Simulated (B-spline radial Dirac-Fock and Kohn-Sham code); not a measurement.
Np⁷⁺ ([Xe] 4f14 5d10 5f1 6s2 6p5). Computed with a B-spline radial code: the spherical Dirac–Fock density (average of configuration).

Predict the main features of the following plot. The X-ray form factor f against sin θ/λ.

f starts at 86, the number of electrons, falls to half near sin θ/λ = 0.79 Å⁻¹, and is 56.1 at sin θ/λ = 0.50 Å⁻¹ and 35.9 at sin θ/λ = 1.00 Å⁻¹. The initial fall is set by Σ⟨r²⟩ = 36.9 bohr².

Here it is:

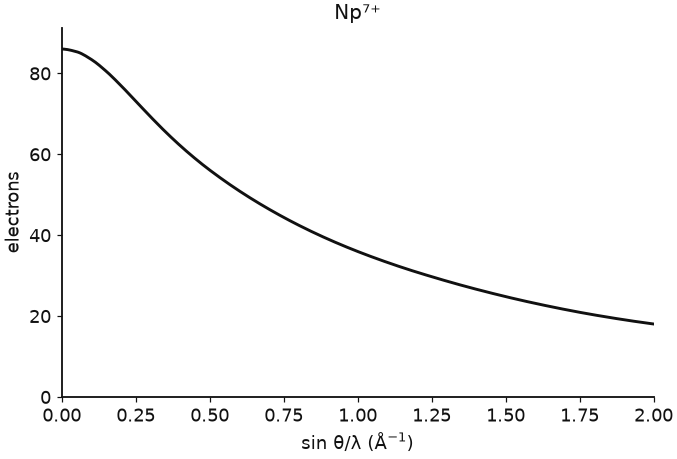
